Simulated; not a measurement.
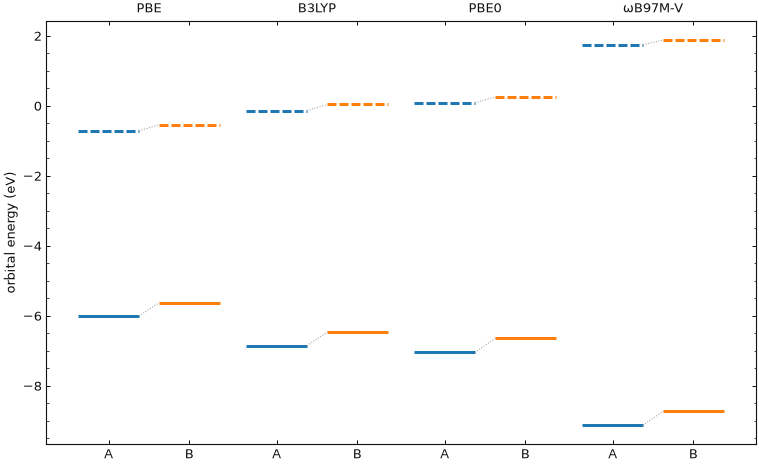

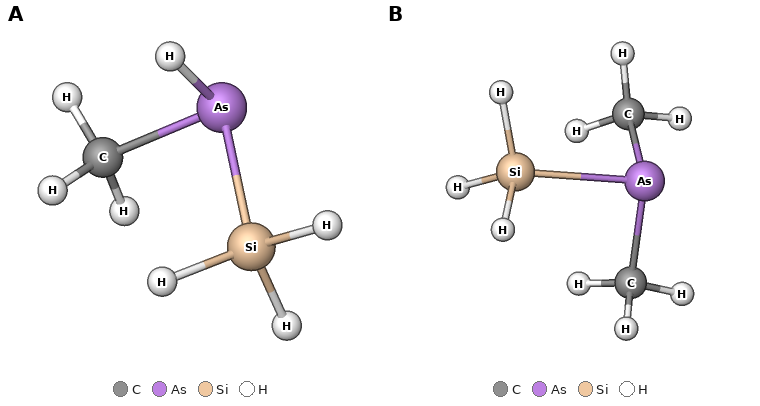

One change: A, CH₇AsSi (SMILES C[AsH][SiH3]), becomes B, C₂H₉AsSi (SMILES C[As](C)[SiH3]). H on As is replaced by CH₃. HOMO (solid) and LUMO (dashed) computed in def2-TZVPP at PBE0-D4/def2-TZVP geometries, both minima by their frequencies, gas phase. Empty levels above zero depend strongly on the basis.

Question: What does the change do to HOMO and LUMO?

Answer: PBE: the HOMO rises by 0.38 eV, the LUMO rises by 0.18 eV, and the separation goes from 5.29 to 5.09 eV. B3LYP: the HOMO rises by 0.39 eV, the LUMO rises by 0.18 eV, and the separation goes from 6.72 to 6.51 eV. PBE0: the HOMO rises by 0.40 eV, the LUMO rises by 0.16 eV, and the separation goes from 7.13 to 6.90 eV. ωB97M-V: the HOMO rises by 0.40 eV, the LUMO rises by 0.14 eV, and the separation goes from 10.87 to 10.61 eV.

Question: Do the functionals agree on the effect?

Answer: They agree on the direction for both levels; the HOMO shift lies between 0.38 and 0.40 eV and the LUMO shift between 0.14 and 0.18 eV, while the separations themselves differ by up to 5.6 eV between functionals.
